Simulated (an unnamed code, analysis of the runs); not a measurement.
# Scatterers in a linear Cu chain, part 3 of 6

Aim: how strongly do single defects scatter electrons in this chain?

unnamed code; DFT LDA, plane waves, PAW; relaxation of a chain's period (the session's first sound run).

So far. Step 3 (The perfect wire): At the computed energy nearest the Fermi level there are 1 channel a spin, and the thermal average gives 1.13 G₀. Step 4 (Relaxation of the scattering region, k-mesh 1×1×2 …): The largest force component on a free atom ends at 0.001 eV/Å, under the limit of 0.03. C ends nearest to Cu at 1.74 Å and Cu at 1.74 Å.

## 5. Transmission between the leads, 14 atoms, defect C set into the chain

This step: DFT LDA, plane waves, PAW; transmission of a junction in a chain (unnamed code).

The cell is now read as a scatterer between two semi-infinite leads, named by two sites one period apart. The scattering states in its self-consistent potential are matched to the leads' states at each energy. One point across is taken, as for a wire in vacuum.

input.yaml

```yaml
crystal:
  lattice:
    - [7.5, 0.0, 0.0]
    - [0.0, 7.5, 0.0]
    - [0.0, 0.0, 30.2893090925]
  atoms:
    - { symbol: Cu, position: [0.5, 0.5, 0.0] }
    - { symbol: Cu, position: [0.5, 0.5, 0.073121786] }
    - { symbol: Cu, position: [0.5, 0.5, 0.146243573] }
    - { symbol: Cu, position: [0.5, 0.5, 0.219365359] }
    - { symbol: Cu, position: [0.5, 0.5, 0.2936945213] }
    - { symbol: Cu, position: [0.5, 0.5, 0.3685782699] }
    - { symbol: Cu, position: [0.5, 0.5, 0.4426809361] }
    - { symbol: Cu, position: [0.5, 0.5, 0.5573236849] }
    - { symbol: Cu, position: [0.5, 0.5, 0.6314259294] }
    - { symbol: Cu, position: [0.5, 0.5, 0.706307152] }
    - { symbol: Cu, position: [0.5, 0.5, 0.780634641] }
    - { symbol: Cu, position: [0.5, 0.5, 0.853756427] }
    - { symbol: Cu, position: [0.5, 0.5, 0.926878214] }
    - { symbol: C, position: [0.5, 0.5, 0.5000021235] }
kpoints:
  mp_grid: { grid: [1, 1, 4] }
scf:
  occupations: { method: fermi_dirac, width: 0.05 }
hamiltonian:
  xc: lda
output:
  transmission:
    e_range: [-2, 2]
    de: 0.035
    kmesh: [1, 1]
    reduced_basis: true
    leads: [[12, 0]]
  dos: { projected: true, e_range: [-4, 3] }
  write_potential: true
  write_density: true
  volumetric_format: npy
  elf: true
```

The run is started by

```console
$ dft run input.yaml --threads 4 --pin off --max-ram 8192MiB --backend cpu --events-out ev --progress --plain --runs-dir out
```

Numbers of over 12 decimals in the logs are rounded to 6 here.

Output:

```text
Warning: the atoms were moved onto the symmetric positions of the space group found under crystal.symmetry.tolerance 1.0e-5 (fractional; no operation is sought that the atoms, as they stand in a round, miss by more than twice it, and no atom is moved by as much as it), and the run uses the moved positions. Before a round's move an operation carried an atom to 8.54e-5 Å from where it should land, the largest such dist [...]
[...]
Crystal: 14 atoms, lattice volume = 1703.774 Å³
Basis set: ecut = 420 eV, 33365 PW (Γ)
Bands: 151, of which v1, the nominal top of the filled ones, is band 126 counted from 1 (125 counted from 0)
Symmetry: 16 space group operations
[...]
k-points: 3 of 4
[...]
SCF iter   1: F=—  HF=-85430.083023 eV  |F-HF|=—  |Δ(HF+E_count)|=         —  Δρ=9.55e-3  dr2=5.37e0  ethr=1.77e-3  ⟨swp⟩=7.3  Hψ=1922  notcnv=0  defer=5
[...]
SCF iter  19: F=-85429.731653 eV  HF=-85429.731654 eV  |F-HF|=7.81e-8  |Δ(HF+E_count)|=  4.37e-10  Δρ=2.19e-6  dr2=9.95e-8  ethr=3.98e-11  ⟨swp⟩=11.7  Hψ=1581  notcnv=0
SCF 1 converged in 19 iterations: F = -85429.731653 eV  dr2 = 9.95e-8
[...]
transmission: 38 of 228 steps passed
transmission: 76 of 228 steps passed
[...]
transmission: 228 of 228 steps passed
SCF converged after 19 iterations
Free energy (F): -85429.731653 eV
[...]
Internal energy: -85429.539888 eV  (E = F + TS)
E sigma→0 (E₀):  -85429.635771 eV
Entropy (-TS):   -0.191765 eV (-13.698 meV/atom)
Fermi energy:    -3.461098 eV
[...]
--- Band table (eV) ---
  k-point 0: bands = [... 122 lower, -3.6202, -3.5991, -3.5762, -3.5762, -3.3504, -3.3504, -2.7836, -2.3481, ... 21 higher]
  k-point 1: bands = [... 122 lower, -3.6201, -3.5814, -3.5814, -3.4678, -3.3496, -3.3496, -2.9258, -2.2004, ... 21 higher]
  k-point 2: bands = [... 122 lower, -3.6200, -3.5870, -3.5870, -3.3487, -3.3487, -3.3377, -3.0754, -2.0594, ... 21 higher]
--- Transmission ---
  basis      : 497 plane waves across, 38 finite elements along
  points     : 1, standing for a mesh of 1 x 1
[...]
crystal 0  : Cu1, at the sites [12, 0], period 2.2148 Å, over 15.50 Å; its Hamiltonian steps by up to 7.7 meV
[...]
filled         : 39.5 meV over the level at which it is neutral
    channels       : 1.000000e0 a spin
[...]
junction   : crystal 0 to crystal 0, 0.41 to 28.48 Å
    transmission   : 6.333824e-1 a spin
    error estimate : 2.430989e-5 a spin from the reduction of the transverse basis, at the most 6.873193e-4 at -0.985000 eV
    conductance    : 8.7212e13 S/m² at 300 K (8.8265e13 on every other energy)
    error estimate : 1.2 % from the energy spacing and 0.0 % from band edges of the leads and from resonances (wavevectors taken as independent; lower de), 0.0 % from the reduction of the transverse basis, 1.2 % from the steps of its leads' Hamiltonians or their offsets (lay more layers), 3.6 % from the distance to neutral
    resistance     : 5.1189e-3 Ω µm² beyond half of each lead's own
```

Elapsed: 53 s, on 4 threads of Intel Xeon Platinum 8259CL at 2.50GHz (Skylake/Cascade Lake), shared host; peak memory 3.5 GiB; 3.2 min of CPU time.

Numbers from this step:

```yaml
energy_at_zero_smearing: -85429.6358 eV
transmission_at_the_energy_nearest_the_fermi_level_one_spin: 0.6334
step_of_the_lead_s_hamiltonian: 7.7 meV
conductance_of_the_junction: 0.6331 G₀
```

The transmission, one spin by energy, zero at the Fermi level:

| energy (eV) | transmission, one spin |
| --- | --- |
| -2.0000 | 0.00407 |
| -1.8600 | 0.955 |
| -1.7550 | 0.367 |
| -1.6850 | 0.934 |
| -1.5100 | 0.166 |
| -1.2650 | 0.225 |
| -1.1600 | 1.20 |
| -0.9850 | 1.09 |
| -0.7400 | 0.699 |
| -0.4950 | 0.730 |
| -0.2500 | 0.758 |
| -0.0050 | 0.633 |
| 0.2400 | 0.531 |
| 0.4850 | 0.445 |
| 0.7650 | 0.372 |
| 1.0100 | 0.325 |
| 1.2550 | 0.289 |
| 1.5000 | 0.260 |
| 1.7450 | 0.234 |

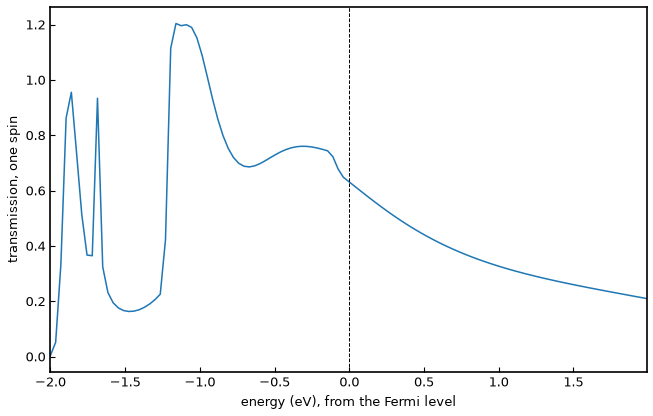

Transmission, one spin, plotted against energy.

Open channels of the lead, one spin against energy, zero at the Fermi level:

| energy (eV) | open channels of the lead, one spin |
| --- | --- |
| -2.0000 | 3 |
| -1.7550 | 3 |
| -1.5100 | 3 |
| -1.2650 | 3 |
| -0.9850 | 6 |
| -0.7400 | 6 |
| -0.4950 | 4 |
| -0.2500 | 4 |
| -0.0050 | 1 |
| 0.2400 | 1 |
| 0.4850 | 1 |
| 0.7650 | 1 |
| 1.0100 | 1 |
| 1.2550 | 1 |
| 1.5000 | 1 |
| 1.7450 | 1 |

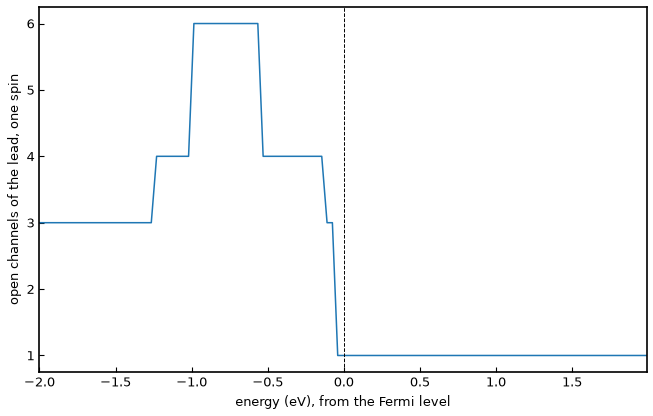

Open channels of the lead, one spin against energy.

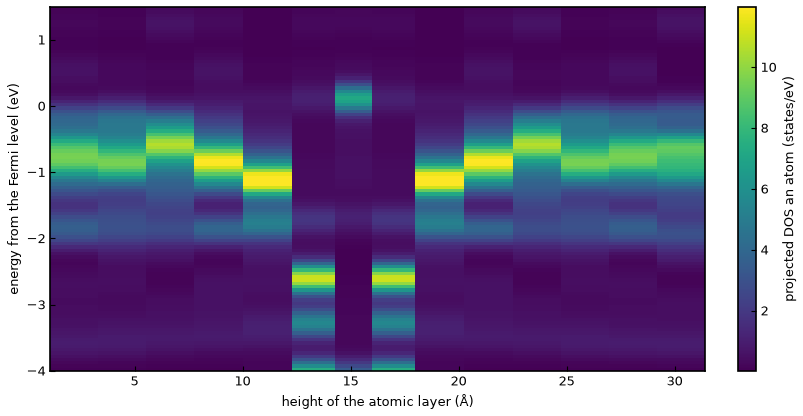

Projected DOS an atom over height of the atomic layer and energy from the Fermi level. Layers: Cu Cu Cu Cu Cu Cu C Cu Cu Cu Cu Cu Cu Cu (hydrogen named only where alone); broadened by a Gaussian of 0.15 eV, since few k-points sample the long cell.

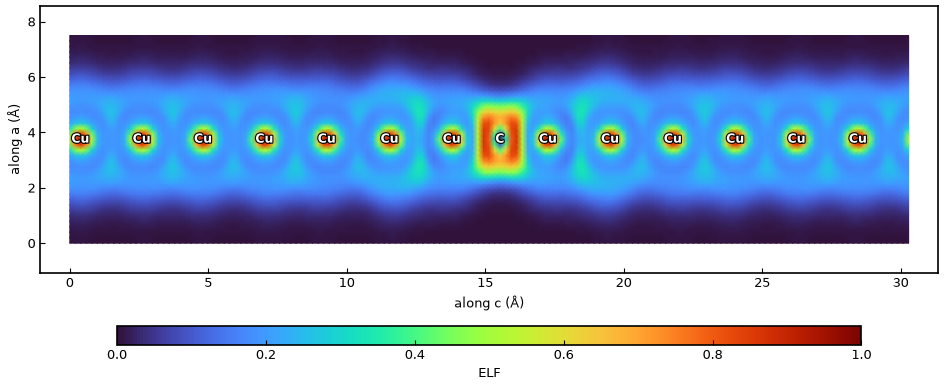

ELF in the ca plane at fractional y = 0.500, with atoms of Cu and C within 0.2 Å of it. It is the smooth field of the valence electrons, not physical close to the nuclei.

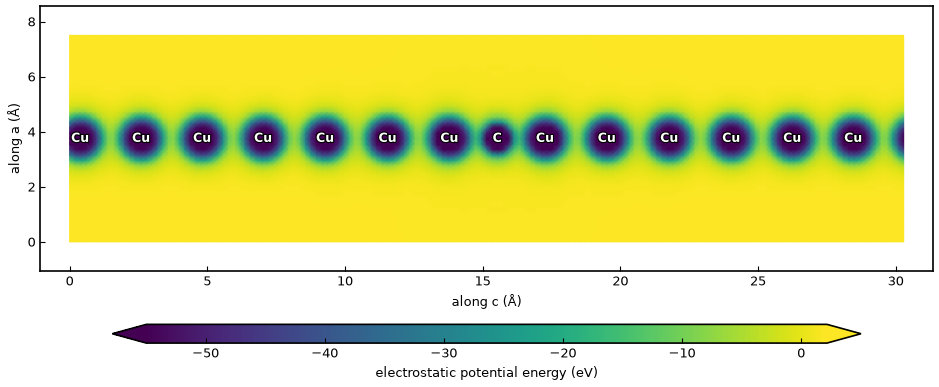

Electrostatic potential energy in the ca plane at fractional y = 0.500, with atoms of Cu and C within 0.2 Å of it. With pseudopotentials it is smooth inside the atoms' cores, unlike the true potential.

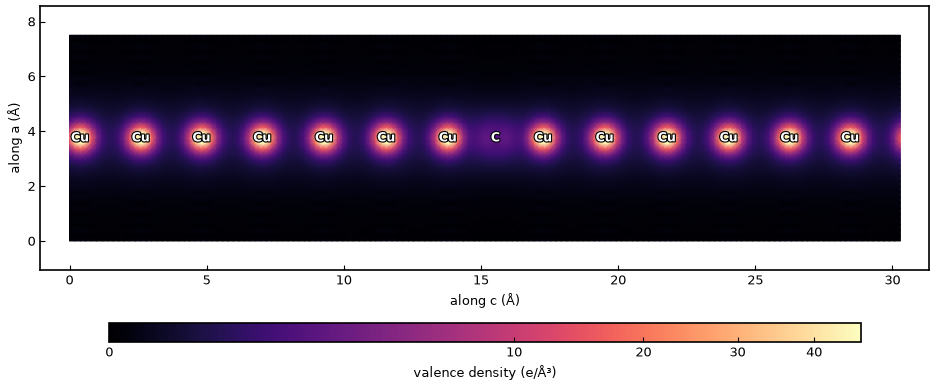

Valence density in the ca plane at fractional y = 0.500, with atoms of Cu and C within 0.2 Å of it. It is the smooth field of the valence electrons, not physical close to the nuclei. The colour scale is stretched toward low values.

By hand: the program gives 8.7212 × 10^13 S/m² over the cell's cross-section of 56.25 Å² = 5.625 × 10^-19 m², so one cell conducts 4.906 × 10^-5 S. Divided by G0 = 2e²/h = 7.748 × 10^-5 S this is 0.633 G0, a resistance of 20.4 kΩ.

The conductance is 0.633 G₀, with 1 channel a spin open in the lead. The lead's Hamiltonian steps by 7.7 meV, which the program lets pass, though it counts in the error estimate.

## 6. Landauer integrals, 14 atoms

This step: Landauer integrals over the computed T(E), interpolated linearly between its energies (analysis of the runs above).

Conductance and thermopower are moments of T(E) over the thermal window; sliding the window along E stands for a gate that leaves T(E) rigid.

Numbers from this step:

* conductance at 300 K, interpolated from T(E): 0.6336 G₀
* thermopower at 300 K: 6.137 μV/K
* Lorenz number over L0: 1.011

T(E) held rigid; rough near sharp steps of T(E). Conductance at 300 K against shift of the leads' level:

| shift of the leads' level (eV) | conductance at 300 K (G₀) |
| --- | --- |
| -1.50 | 0.172 |
| -1.25 | 0.455 |
| -1.00 | 1.10 |
| -0.75 | 0.714 |
| -0.50 | 0.727 |
| -0.25 | 0.756 |
| 0.00 | 0.634 |
| 0.25 | 0.528 |
| 0.50 | 0.441 |
| 0.75 | 0.376 |
| 1.00 | 0.327 |
| 1.25 | 0.290 |
| 1.50 | 0.260 |

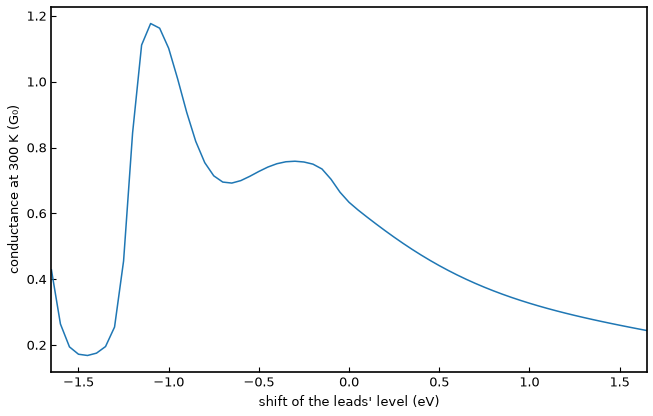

Conductance at 300 K against shift of the leads' level.

T(E) held rigid; rough near sharp steps of T(E). Table of thermopower at 300 K by shift of the leads' level:

| shift of the leads' level (eV) | thermopower at 300 K (μV/K) |
| --- | --- |
| -1.6 | 61.4 |
| -1.4 | -12.1 |
| -1.2 | -59.5 |
| -1.0 | 10.3 |
| -0.8 | 10.2 |
| -0.6 | -2.15 |
| -0.4 | -1.57 |
| -0.2 | 2.03 |
| 0.0 | 6.14 |
| 0.2 | 5.36 |
| 0.4 | 5.22 |
| 0.6 | 4.79 |
| 0.8 | 4.26 |
| 1.0 | 3.76 |
| 1.2 | 3.38 |
| 1.4 | 3.16 |
| 1.6 | 3.11 |

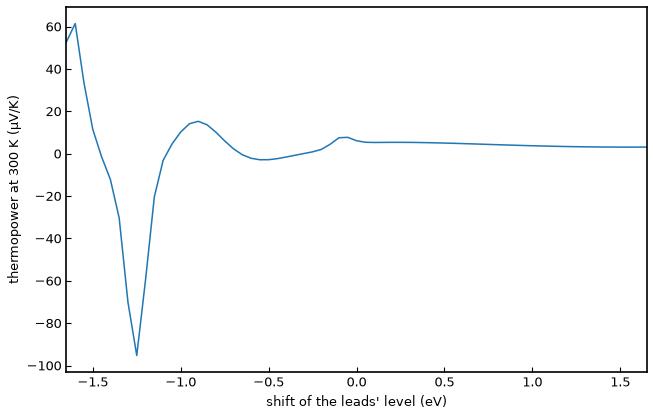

Thermopower at 300 K against shift of the leads' level.

The two levels move by half the bias each and T(E) is held rigid. Current from the zero-bias T(E) against bias:

| bias (V) | current from the zero-bias T(E) (μA) |
| --- | --- |
| 0.000 | 0 |
| 0.100 | 4.92 |
| 0.200 | 9.89 |
| 0.300 | 14.9 |
| 0.400 | 20.0 |
| 0.500 | 25.0 |
| 0.600 | 29.9 |
| 0.700 | 34.8 |
| 0.800 | 39.6 |
| 0.900 | 44.3 |
| 1.000 | 48.8 |
| 1.100 | 53.3 |
| 1.200 | 57.7 |
| 1.300 | 61.9 |
| 1.400 | 66.1 |
| 1.500 | 70.3 |
| 1.600 | 74.6 |
| 1.700 | 79.0 |
| 1.800 | 83.7 |
| 1.900 | 88.8 |
| 2.000 | 94.1 |

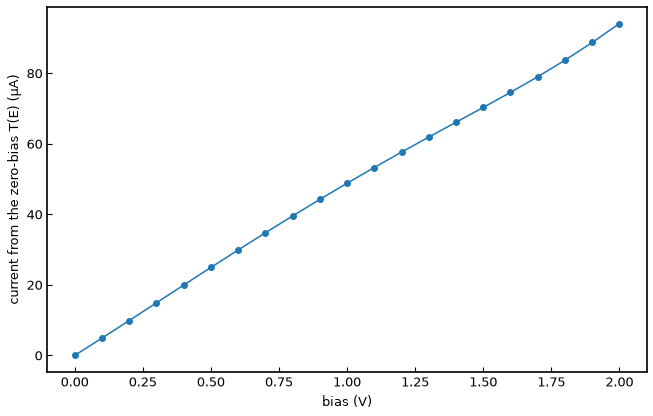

Current from the zero-bias T(E), plotted against bias.

By hand, Mott's formula: S = −(π²k²T/3e) d ln T/dE, and π²k²T/3e = 7.33 μV/K × eV at 300 K. The computed T is 0.678 at -0.075 eV and 0.603 at +0.065 eV, so d ln T/dE ≈ -0.836 per eV and S ≈ 6.13 μV/K, against 6.14 from the integrals.

The thermopower is 6.14 μV/K. The Lorenz ratio is 1.01, where the Wiedemann-Franz law gives 1. Moving the level by up to 0.1 eV either way gives 5.3 to 7.7 μV/K.

(Continued in part 4 of 6.)

[Logs are printed without paths, hosts, clocks, repeated set-up lines and the standing remarks that a program may print on its own settings, such as how far it seeks lower states.]

[Hosts, paths, dates, database ids (printed as entryN), source tags and the programs' standing remarks are cut or masked in the printed files.]
